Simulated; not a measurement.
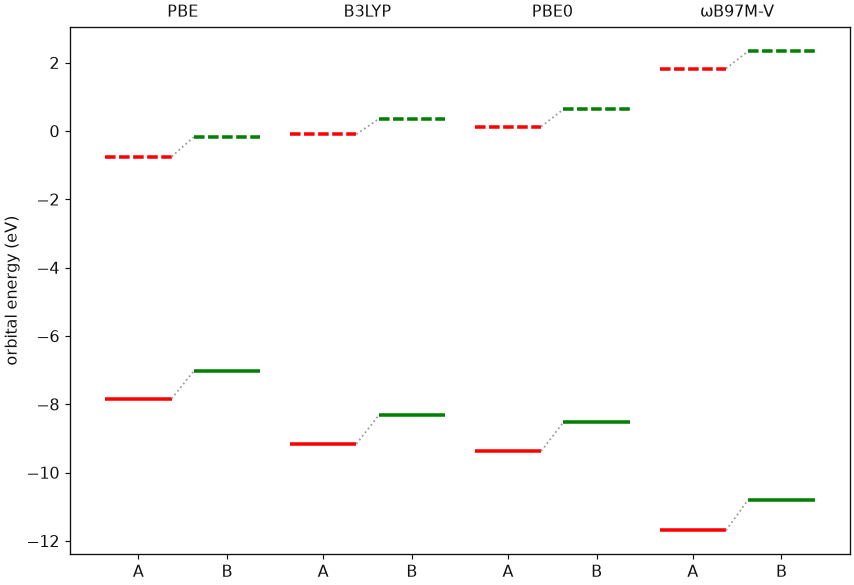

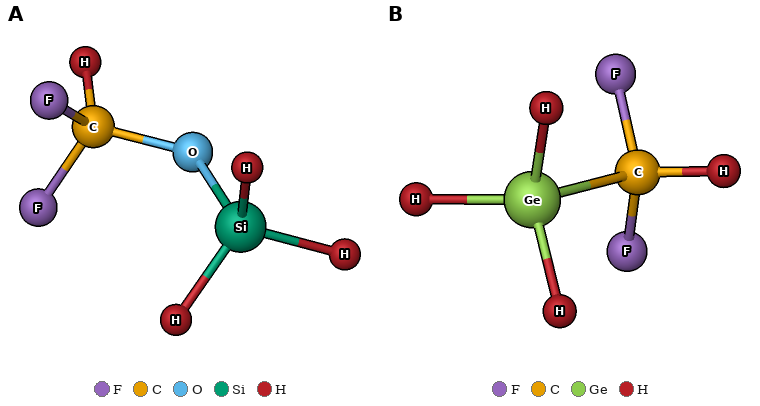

One change: A, CH₄F₂OSi (SMILES FC(F)O[SiH3]), becomes B, CH₄F₂Ge (SMILES F[CH](F)[GeH3]). SiH₃O (bound through O) on C is replaced by GeH₃. HOMO (solid) and LUMO (dashed) computed in def2-TZVPP at PBE0-D4/def2-TZVP geometries, both minima by their frequencies, gas phase. Empty levels above zero depend strongly on the basis.

What does the change do to HOMO and LUMO?

Answer. PBE: the HOMO rises by 0.81 eV, the LUMO rises by 0.58 eV, and the separation goes from 7.09 to 6.85 eV. B3LYP: the HOMO rises by 0.83 eV, the LUMO rises by 0.45 eV, and the separation goes from 9.07 to 8.68 eV. PBE0: the HOMO rises by 0.85 eV, the LUMO rises by 0.51 eV, and the separation goes from 9.50 to 9.16 eV. ωB97M-V: the HOMO rises by 0.90 eV, the LUMO rises by 0.51 eV, and the separation goes from 13.52 to 13.13 eV.

Do the functionals agree on the effect?

Answer. They agree on the direction for both levels; the HOMO shift lies between 0.81 and 0.90 eV and the LUMO shift between 0.45 and 0.58 eV, while the separations themselves differ by up to 6.4 eV between functionals.

Note: one conformer of each flexible molecule.
